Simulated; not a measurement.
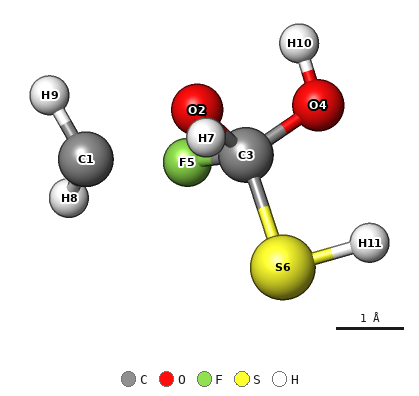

Fig. 1: The structure as given in the input (ball-and-stick view, seen at a tilt; atoms are numbered from 1 in the order of the input).

# Run report: C2H5FO2S, molecular dynamics (part 1 of 4)

C2H5FO2S, computed with RKS B3LYP/def2-SVP.

It belongs to a series of runs on one base structure; here: dynamics from the highest image of the converged band. Figures and captions count atoms from 1; the log counts them from 0 in places.

### Output
```
Engine: dft, x86_64-unknown-linux-gnu
Functional definition: B3LYP
  parameter a0 = 0.2
  parameter ax = 0.72
  parameter ac = 0.81
  exchange = (1 - a0 - ax)*slater_x + ax*b88_x + a0*exact_x
  correlation = (1 - ac)*vwn_rpa_c + ac*lyp_c
1214 factors; integrals over basis functions are off by at most 2.3e-4 eV
mean field evaluation 1: about -19781.6435 eV, gradient 5.6e1 eV
mean field evaluation 2: about -19777.3223 eV, gradient 7.6e1 eV
mean field evaluation 4: about -19787.5102 eV, gradient 1.9e0 eV
mean field evaluation 8: about -19787.5568 eV, gradient 1.7e-1 eV
mean field evaluation 16: about -19787.5569 eV, gradient 7.5e-5 eV
mean field -19787.55685798 eV, -727.1793020429 hartree, gradient 7.3e-6 eV, S^2 0.000000; 0 other end points of the search recorded, 0 dependent functions left out
the calculation of the forces begins
reference -19787.55707717 eV, -727.1793100982 hartree; 29, 29 occupied and 84, 84 virtual orbitals, 1214 factors
md step     0: t =     0.00 fs  T =   100.0 K  F+E_penalty+E_count = -19787.55685798 eV  E_kin = 0.116334 eV  conserved = -19787.44052398 eV  (31 SCF iters)
these checks for a lower state are left out or cut short: starts, cluster_reference, orbital_swaps, neighbouring_geometries, increment
1214 factors; integrals over basis functions are off by at most 2.3e-4 eV
mean field -19787.55396227 eV, -727.1791956275 hartree, gradient 1.2e-5 eV, S^2 0.000000; 0 other end points of the search recorded, 0 dependent functions left out
the calculation of the forces begins
reference -19787.55418187 eV, -727.1792036976 hartree; 29, 29 occupied and 84, 84 virtual orbitals, 1214 factors
md step     1: t =     0.50 fs  T =    97.6 K  F+E_penalty+E_count = -19787.55396227 eV  E_kin = 0.113519 eV  conserved = -19787.44044310 eV  (33 SCF iters)
[... from here on the SCF iterations and repeated set-up lines of each step are left out, up to the last step ...]
md step     2: t =     1.00 fs  T =    91.1 K  F+E_penalty+E_count = -19787.54628038 eV  E_kin = 0.106007 eV  conserved = -19787.44027357 eV  (33 SCF iters)
md step     3: t =     1.50 fs  T =    82.8 K  F+E_penalty+E_count = -19787.53641139 eV  E_kin = 0.096324 eV  conserved = -19787.44008739 eV  (33 SCF iters)
md step     4: t =     2.00 fs  T =    75.0 K  F+E_penalty+E_count = -19787.52725524 eV  E_kin = 0.087306 eV  conserved = -19787.43994965 eV  (26 SCF iters)
md step     5: t =     2.50 fs  T =    69.7 K  F+E_penalty+E_count = -19787.52097567 eV  E_kin = 0.081074 eV  conserved = -19787.43990166 eV  (26 SCF iters)
md step     6: t =     3.00 fs  T =    67.4 K  F+E_penalty+E_count = -19787.51833122 eV  E_kin = 0.078377 eV  conserved = -19787.43995411 eV  (26 SCF iters)
md step     7: t =     3.50 fs  T =    67.4 K  F+E_penalty+E_count = -19787.51850485 eV  E_kin = 0.078420 eV  conserved = -19787.44008479 eV  (27 SCF iters)
md step     8: t =     4.00 fs  T =    68.1 K  F+E_penalty+E_count = -19787.51946751 eV  E_kin = 0.079226 eV  conserved = -19787.44024142 eV  (26 SCF iters)
md step     9: t =     4.50 fs  T =    67.4 K  F+E_penalty+E_count = -19787.51881606 eV  E_kin = 0.078462 eV  conserved = -19787.44035406 eV  (33 SCF iters)
md step    10: t =     5.00 fs  T =    64.0 K  F+E_penalty+E_count = -19787.51486996 eV  E_kin = 0.074509 eV  conserved = -19787.44036115 eV  (33 SCF iters)
md step    11: t =     5.50 fs  T =    57.9 K  F+E_penalty+E_count = -19787.50760181 eV  E_kin = 0.067355 eV  conserved = -19787.44024686 eV  (26 SCF iters)
md step    12: t =     6.00 fs  T =    50.5 K  F+E_penalty+E_count = -19787.49884629 eV  E_kin = 0.058784 eV  conserved = -19787.44006244 eV  (27 SCF iters)
md step    13: t =     6.50 fs  T =    44.3 K  F+E_penalty+E_count = -19787.49146698 eV  E_kin = 0.051555 eV  conserved = -19787.43991154 eV  (26 SCF iters)
md step    14: t =     7.00 fs  T =    41.2 K  F+E_penalty+E_count = -19787.48778807 eV  E_kin = 0.047907 eV  conserved = -19787.43988114 eV  (26 SCF iters)
md step    15: t =     7.50 fs  T =    41.5 K  F+E_penalty+E_count = -19787.48828869 eV  E_kin = 0.048310 eV  conserved = -19787.43997907 eV  (26 SCF iters)
md step    16: t =     8.00 fs  T =    44.1 K  F+E_penalty+E_count = -19787.49148127 eV  E_kin = 0.051350 eV  conserved = -19787.44013125 eV  (26 SCF iters)
md step    17: t =     8.50 fs  T =    47.1 K  F+E_penalty+E_count = -19787.49500530 eV  E_kin = 0.054761 eV  conserved = -19787.44024407 eV  (27 SCF iters)
md step    18: t =     9.00 fs  T =    48.8 K  F+E_penalty+E_count = -19787.49705389 eV  E_kin = 0.056788 eV  conserved = -19787.44026566 eV  (27 SCF iters)
md step    19: t =     9.50 fs  T =    49.0 K  F+E_penalty+E_count = -19787.49719997 eV  E_kin = 0.056996 eV  conserved = -19787.44020428 eV  (27 SCF iters)
md step    20: t =    10.00 fs  T =    48.3 K  F+E_penalty+E_count = -19787.49631693 eV  E_kin = 0.056212 eV  conserved = -19787.44010542 eV  (27 SCF iters)
md step    21: t =    10.50 fs  T =    48.0 K  F+E_penalty+E_count = -19787.49590026 eV  E_kin = 0.055881 eV  conserved = -19787.44001949 eV  (27 SCF iters)
md step    22: t =    11.00 fs  T =    49.2 K  F+E_penalty+E_count = -19787.49727084 eV  E_kin = 0.057287 eV  conserved = -19787.43998418 eV  (29 SCF iters)
md step    23: t =    11.50 fs  T =    52.4 K  F+E_penalty+E_count = -19787.50097868 eV  E_kin = 0.060965 eV  conserved = -19787.44001414 eV  (26 SCF iters)
md step    24: t =    12.00 fs  T =    57.1 K  F+E_penalty+E_count = -19787.50654767 eV  E_kin = 0.066444 eV  conserved = -19787.44010382 eV  (26 SCF iters)
md step    25: t =    12.50 fs  T =    62.2 K  F+E_penalty+E_count = -19787.51256884 eV  E_kin = 0.072342 eV  conserved = -19787.44022649 eV  (27 SCF iters)
md step    26: t =    13.00 fs  T =    66.0 K  F+E_penalty+E_count = -19787.51713818 eV  E_kin = 0.076801 eV  conserved = -19787.44033709 eV  (33 SCF iters)
md step    27: t =    13.50 fs  T =    67.2 K  F+E_penalty+E_count = -19787.51858337 eV  E_kin = 0.078202 eV  conserved = -19787.44038181 eV  (33 SCF iters)
md step    28: t =    14.00 fs  T =    65.3 K  F+E_penalty+E_count = -19787.51629741 eV  E_kin = 0.075975 eV  conserved = -19787.44032268 eV  (33 SCF iters)
md step    29: t =    14.50 fs  T =    61.1 K  F+E_penalty+E_count = -19787.51128875 eV  E_kin = 0.071119 eV  conserved = -19787.44017014 eV  (34 SCF iters)
md step    30: t =    15.00 fs  T =    56.7 K  F+E_penalty+E_count = -19787.50596956 eV  E_kin = 0.065972 eV  conserved = -19787.43999749 eV  (26 SCF iters)
md step    31: t =    15.50 fs  T =    54.2 K  F+E_penalty+E_count = -19787.50300845 eV  E_kin = 0.063101 eV  conserved = -19787.43990745 eV  (27 SCF iters)
md step    32: t =    16.00 fs  T =    54.9 K  F+E_penalty+E_count = -19787.50377905 eV  E_kin = 0.063818 eV  conserved = -19787.43996059 eV  (27 SCF iters)
md step    33: t =    16.50 fs  T =    57.9 K  F+E_penalty+E_count = -19787.50746204 eV  E_kin = 0.067337 eV  conserved = -19787.44012529 eV  (27 SCF iters)
md step    34: t =    17.00 fs  T =    61.2 K  F+E_penalty+E_count = -19787.51152050 eV  E_kin = 0.071220 eV  conserved = -19787.44030040 eV  (27 SCF iters)
md step    35: t =    17.50 fs  T =    62.6 K  F+E_penalty+E_count = -19787.51321877 eV  E_kin = 0.072830 eV  conserved = -19787.44038890 eV  (33 SCF iters)
md step    36: t =    18.00 fs  T =    60.8 K  F+E_penalty+E_count = -19787.51111289 eV  E_kin = 0.070759 eV  conserved = -19787.44035432 eV  (33 SCF iters)
md step    37: t =    18.50 fs  T =    56.2 K  F+E_penalty+E_count = -19787.50565199 eV  E_kin = 0.065427 eV  conserved = -19787.44022531 eV  (34 SCF iters)
md step    38: t =    19.00 fs  T =    50.5 K  F+E_penalty+E_count = -19787.49877952 eV  E_kin = 0.058715 eV  conserved = -19787.44006486 eV  (27 SCF iters)
md step    39: t =    19.50 fs  T =    45.6 K  F+E_penalty+E_count = -19787.49297061 eV  E_kin = 0.053034 eV  conserved = -19787.43993677 eV  (27 SCF iters)
md step    40: t =    20.00 fs  T =    43.3 K  F+E_penalty+E_count = -19787.49022496 eV  E_kin = 0.050340 eV  conserved = -19787.43988511 eV  (27 SCF iters)
md step    41: t =    20.50 fs  T =    44.2 K  F+E_penalty+E_count = -19787.49135558 eV  E_kin = 0.051430 eV  conserved = -19787.43992589 eV  (27 SCF iters)
md step    42: t =    21.00 fs  T =    47.9 K  F+E_penalty+E_count = -19787.49572406 eV  E_kin = 0.055678 eV  conserved = -19787.44004584 eV  (29 SCF iters)
md step    43: t =    21.50 fs  T =    52.7 K  F+E_penalty+E_count = -19787.50145968 eV  E_kin = 0.061257 eV  conserved = -19787.44020310 eV  (26 SCF iters)
md step    44: t =    22.00 fs  T =    56.6 K  F+E_penalty+E_count = -19787.50613634 eV  E_kin = 0.065802 eV  conserved = -19787.44033483 eV  (26 SCF iters)
md step    45: t =    22.50 fs  T =    57.9 K  F+E_penalty+E_count = -19787.50776859 eV  E_kin = 0.067392 eV  conserved = -19787.44037657 eV  (33 SCF iters)
md step    46: t =    23.00 fs  T =    56.3 K  F+E_penalty+E_count = -19787.50579782 eV  E_kin = 0.065502 eV  conserved = -19787.44029595 eV  (33 SCF iters)
md step    47: t =    23.50 fs  T =    52.8 K  F+E_penalty+E_count = -19787.50154799 eV  E_kin = 0.061423 eV  conserved = -19787.44012520 eV  (27 SCF iters)
md step    48: t =    24.00 fs  T =    49.6 K  F+E_penalty+E_count = -19787.49768718 eV  E_kin = 0.057728 eV  conserved = -19787.43995940 eV  (26 SCF iters)
md step    49: t =    24.50 fs  T =    48.9 K  F+E_penalty+E_count = -19787.49675819 eV  E_kin = 0.056854 eV  conserved = -19787.43990440 eV  (27 SCF iters)
md step    50: t =    25.00 fs  T =    51.2 K  F+E_penalty+E_count = -19787.49959822 eV  E_kin = 0.059600 eV  conserved = -19787.43999814 eV  (26 SCF iters)
md step    51: t =    25.50 fs  T =    55.5 K  F+E_penalty+E_count = -19787.50476911 eV  E_kin = 0.064586 eV  conserved = -19787.44018280 eV  (27 SCF iters)
md step    52: t =    26.00 fs  T =    59.4 K  F+E_penalty+E_count = -19787.50942001 eV  E_kin = 0.069071 eV  conserved = -19787.44034940 eV  (32 SCF iters)
md step    53: t =    26.50 fs  T =    60.6 K  F+E_penalty+E_count = -19787.51092812 eV  E_kin = 0.070514 eV  conserved = -19787.44041412 eV  (33 SCF iters)
md step    54: t =    27.00 fs  T =    58.3 K  F+E_penalty+E_count = -19787.50820513 eV  E_kin = 0.067847 eV  conserved = -19787.44035845 eV  (33 SCF iters)
md step    55: t =    27.50 fs  T =    53.1 K  F+E_penalty+E_count = -19787.50202937 eV  E_kin = 0.061809 eV  conserved = -19787.44022079 eV  (33 SCF iters)
md step    56: t =    28.00 fs  T =    46.8 K  F+E_penalty+E_count = -19787.49449114 eV  E_kin = 0.054428 eV  conserved = -19787.44006348 eV  (27 SCF iters)
md step    57: t =    28.50 fs  T =    41.3 K  F+E_penalty+E_count = -19787.48802767 eV  E_kin = 0.048083 eV  conserved = -19787.43994476 eV  (27 SCF iters)
md step    58: t =    29.00 fs  T =    38.3 K  F+E_penalty+E_count = -19787.48449528 eV  E_kin = 0.044592 eV  conserved = -19787.43990324 eV  (27 SCF iters)
md step    59: t =    29.50 fs  T =    38.3 K  F+E_penalty+E_count = -19787.48454414 eV  E_kin = 0.044593 eV  conserved = -19787.43995164 eV  (27 SCF iters)
md step    60: t =    30.00 fs  T =    40.7 K  F+E_penalty+E_count = -19787.48741543 eV  E_kin = 0.047342 eV  conserved = -19787.44007371 eV  (27 SCF iters)
md step    61: t =    30.50 fs  T =    43.8 K  F+E_penalty+E_count = -19787.49121010 eV  E_kin = 0.050985 eV  conserved = -19787.44022483 eV  (26 SCF iters)
md step    62: t =    31.00 fs  T =    45.8 K  F+E_penalty+E_count = -19787.49361052 eV  E_kin = 0.053270 eV  conserved = -19787.44034007 eV  (33 SCF iters)
md step    63: t =    31.50 fs  T =    45.2 K  F+E_penalty+E_count = -19787.49290065 eV  E_kin = 0.052543 eV  conserved = -19787.44035735 eV  (28 SCF iters)
md step    64: t =    32.00 fs  T =    41.8 K  F+E_penalty+E_count = -19787.48890618 eV  E_kin = 0.048652 eV  conserved = -19787.44025377 eV  (33 SCF iters)
md step    65: t =    32.50 fs  T =    37.2 K  F+E_penalty+E_count = -19787.48330309 eV  E_kin = 0.043230 eV  conserved = -19787.44007350 eV  (27 SCF iters)
md step    66: t =    33.00 fs  T =    33.5 K  F+E_penalty+E_count = -19787.47889858 eV  E_kin = 0.038981 eV  conserved = -19787.43991712 eV  (26 SCF iters)
md step    67: t =    33.50 fs  T =    32.9 K  F+E_penalty+E_count = -19787.47810000 eV  E_kin = 0.038222 eV  conserved = -19787.43987799 eV  (26 SCF iters)
md step    68: t =    34.00 fs  T =    35.7 K  F+E_penalty+E_count = -19787.48151430 eV  E_kin = 0.041540 eV  conserved = -19787.43997427 eV  (26 SCF iters)
md step    69: t =    34.50 fs  T =    40.9 K  F+E_penalty+E_count = -19787.48767336 eV  E_kin = 0.047535 eV  conserved = -19787.44013787 eV  (27 SCF iters)
md step    70: t =    35.00 fs  T =    46.2 K  F+E_penalty+E_count = -19787.49404138 eV  E_kin = 0.053770 eV  conserved = -19787.44027165 eV  (26 SCF iters)
md step    71: t =    35.50 fs  T =    50.0 K  F+E_penalty+E_count = -19787.49848841 eV  E_kin = 0.058173 eV  conserved = -19787.44031501 eV  (33 SCF iters)
md step    72: t =    36.00 fs  T =    51.6 K  F+E_penalty+E_count = -19787.50024914 eV  E_kin = 0.059981 eV  conserved = -19787.44026834 eV  (33 SCF iters)
md step    73: t =    36.50 fs  T =    51.4 K  F+E_penalty+E_count = -19787.49997264 eV  E_kin = 0.059802 eV  conserved = -19787.44017113 eV  (33 SCF iters)
md step    74: t =    37.00 fs  T =    50.8 K  F+E_penalty+E_count = -19787.49912163 eV  E_kin = 0.059046 eV  conserved = -19787.44007546 eV  (27 SCF iters)
md step    75: t =    37.50 fs  T =    50.8 K  F+E_penalty+E_count = -19787.49917101 eV  E_kin = 0.059150 eV  conserved = -19787.44002108 eV  (26 SCF iters)
md step    76: t =    38.00 fs  T =    52.4 K  F+E_penalty+E_count = -19787.50096403 eV  E_kin = 0.060935 eV  conserved = -19787.44002871 eV  (26 SCF iters)
md step    77: t =    38.50 fs  T =    55.3 K  F+E_penalty+E_count = -19787.50437335 eV  E_kin = 0.064276 eV  conserved = -19787.44009751 eV  (26 SCF iters)
md step    78: t =    39.00 fs  T =    58.5 K  F+E_penalty+E_count = -19787.50831709 eV  E_kin = 0.068113 eV  conserved = -19787.44020443 eV  (26 SCF iters)
md step    79: t =    39.50 fs  T =    60.9 K  F+E_penalty+E_count = -19787.51113993 eV  E_kin = 0.070834 eV  conserved = -19787.44030578 eV  (33 SCF iters)
md step    80: t =    40.00 fs  T =    61.0 K  F+E_penalty+E_count = -19787.51131633 eV  E_kin = 0.070969 eV  conserved = -19787.44034739 eV  (33 SCF iters)
md step    81: t =    40.50 fs  T =    58.5 K  F+E_penalty+E_count = -19787.50829025 eV  E_kin = 0.068001 eV  conserved = -19787.44028948 eV  (33 SCF iters)
md step    82: t =    41.00 fs  T =    54.1 K  F+E_penalty+E_count = -19787.50305254 eV  E_kin = 0.062912 eV  conserved = -19787.44014048 eV  (32 SCF iters)
md step    83: t =    41.50 fs  T =    49.8 K  F+E_penalty+E_count = -19787.49796096 eV  E_kin = 0.057989 eV  conserved = -19787.43997233 eV  (29 SCF iters)
md step    84: t =    42.00 fs  T =    47.9 K  F+E_penalty+E_count = -19787.49561056 eV  E_kin = 0.055722 eV  conserved = -19787.43988904 eV  (26 SCF iters)
md step    85: t =    42.50 fs  T =    49.3 K  F+E_penalty+E_count = -19787.49726703 eV  E_kin = 0.057314 eV  conserved = -19787.43995327 eV  (26 SCF iters)
md step    86: t =    43.00 fs  T =    53.1 K  F+E_penalty+E_count = -19787.50193893 eV  E_kin = 0.061805 eV  conserved = -19787.44013358 eV  (26 SCF iters)
md step    87: t =    43.50 fs  T =    57.2 K  F+E_penalty+E_count = -19787.50685304 eV  E_kin = 0.066528 eV  conserved = -19787.44032468 eV  (33 SCF iters)
md step    88: t =    44.00 fs  T =    59.0 K  F+E_penalty+E_count = -19787.50903825 eV  E_kin = 0.068616 eV  conserved = -19787.44042210 eV  (33 SCF iters)
md step    89: t =    44.50 fs  T =    57.2 K  F+E_penalty+E_count = -19787.50692562 eV  E_kin = 0.066542 eV  conserved = -19787.44038369 eV  (34 SCF iters)
md step    90: t =    45.00 fs  T =    52.3 K  F+E_penalty+E_count = -19787.50103566 eV  E_kin = 0.060798 eV  conserved = -19787.44023734 eV  (33 SCF iters)
md step    91: t =    45.50 fs  T =    46.0 K  F+E_penalty+E_count = -19787.49358670 eV  E_kin = 0.053535 eV  conserved = -19787.44005174 eV  (27 SCF iters)
md step    92: t =    46.00 fs  T =    40.9 K  F+E_penalty+E_count = -19787.48744700 eV  E_kin = 0.047547 eV  conserved = -19787.43989979 eV  (27 SCF iters)
md step    93: t =    46.50 fs  T =    38.8 K  F+E_penalty+E_count = -19787.48498854 eV  E_kin = 0.045154 eV  conserved = -19787.43983421 eV  (26 SCF iters)
md step    94: t =    47.00 fs  T =    40.7 K  F+E_penalty+E_count = -19787.48724032 eV  E_kin = 0.047364 eV  conserved = -19787.43987637 eV  (26 SCF iters)
md step    95: t =    47.50 fs  T =    46.0 K  F+E_penalty+E_count = -19787.49354041 eV  E_kin = 0.053527 eV  conserved = -19787.44001317 eV  (26 SCF iters)
md step    96: t =    48.00 fs  T =    52.9 K  F+E_penalty+E_count = -19787.50174833 eV  E_kin = 0.061550 eV  conserved = -19787.44019883 eV  (27 SCF iters)
md step    97: t =    48.50 fs  T =    59.0 K  F+E_penalty+E_count = -19787.50898100 eV  E_kin = 0.068618 eV  conserved = -19787.44036289 eV  (33 SCF iters)
md step    98: t =    49.00 fs  T =    62.1 K  F+E_penalty+E_count = -19787.51271763 eV  E_kin = 0.072283 eV  conserved = -19787.44043451 eV  (33 SCF iters)
md step    99: t =    49.50 fs  T =    61.5 K  F+E_penalty+E_count = -19787.51191364 eV  E_kin = 0.071542 eV  conserved = -19787.44037125 eV  (33 SCF iters)
md step   100: t =    50.00 fs  T =    58.0 K  F+E_penalty+E_count = -19787.50761200 eV  E_kin = 0.067416 eV  conserved = -19787.44019581 eV  (33 SCF iters)
md step   101: t =    50.50 fs  T =    53.8 K  F+E_penalty+E_count = -19787.50255181 eV  E_kin = 0.062553 eV  conserved = -19787.43999918 eV  (34 SCF iters)
md step   102: t =    51.00 fs  T =    51.5 K  F+E_penalty+E_count = -19787.49976558 eV  E_kin = 0.059874 eV  conserved = -19787.43989206 eV  (26 SCF iters)
md step   103: t =    51.50 fs  T =    52.4 K  F+E_penalty+E_count = -19787.50090783 eV  E_kin = 0.060978 eV  conserved = -19787.43992994 eV  (28 SCF iters)
md step   104: t =    52.00 fs  T =    56.2 K  F+E_penalty+E_count = -19787.50541945 eV  E_kin = 0.065344 eV  conserved = -19787.44007528 eV  (27 SCF iters)
md step   105: t =    52.50 fs  T =    60.9 K  F+E_penalty+E_count = -19787.51107564 eV  E_kin = 0.070843 eV  conserved = -19787.44023280 eV  (34 SCF iters)
md step   106: t =    53.00 fs  T =    64.6 K  F+E_penalty+E_count = -19787.51541468 eV  E_kin = 0.075095 eV  conserved = -19787.44031976 eV  (33 SCF iters)
md step   107: t =    53.50 fs  T =    65.9 K  F+E_penalty+E_count = -19787.51701638 eV  E_kin = 0.076707 eV  conserved = -19787.44030961 eV  (33 SCF iters)
md step   108: t =    54.00 fs  T =    65.1 K  F+E_penalty+E_count = -19787.51595753 eV  E_kin = 0.075730 eV  conserved = -19787.44022714 eV  (32 SCF iters)
md step   109: t =    54.50 fs  T =    63.0 K  F+E_penalty+E_count = -19787.51346785 eV  E_kin = 0.073348 eV  conserved = -19787.44012020 eV  (32 SCF iters)
md step   110: t =    55.00 fs  T =    61.2 K  F+E_penalty+E_count = -19787.51119906 eV  E_kin = 0.071165 eV  conserved = -19787.44003356 eV  (33 SCF iters)
md step   111: t =    55.50 fs  T =    60.6 K  F+E_penalty+E_count = -19787.51050876 eV  E_kin = 0.070512 eV  conserved = -19787.43999679 eV  (26 SCF iters)
md step   112: t =    56.00 fs  T =    61.8 K  F+E_penalty+E_count = -19787.51197379 eV  E_kin = 0.071952 eV  conserved = -19787.44002152 eV  (25 SCF iters)
md step   113: t =    56.50 fs  T =    64.6 K  F+E_penalty+E_count = -19787.51520410 eV  E_kin = 0.075105 eV  conserved = -19787.44009901 eV  (33 SCF iters)
md step   114: t =    57.00 fs  T =    67.7 K  F+E_penalty+E_count = -19787.51898752 eV  E_kin = 0.078787 eV  conserved = -19787.44020037 eV  (33 SCF iters)
```

Timing: the B3LYP/def2-SVP dynamics run behind this (11 atoms in its input) took 3.8 min of wall time on 2 threads of AMD EPYC 9R45 (Zen 5), with a peak memory of 0.28 GiB. The command was `dft run input.yaml --threads 2 --pin off --max-ram 3072MiB --backend cpu --events-out ev --progress --plain --runs-dir out`. The host was shared, so the time is rough. The program was a development build.
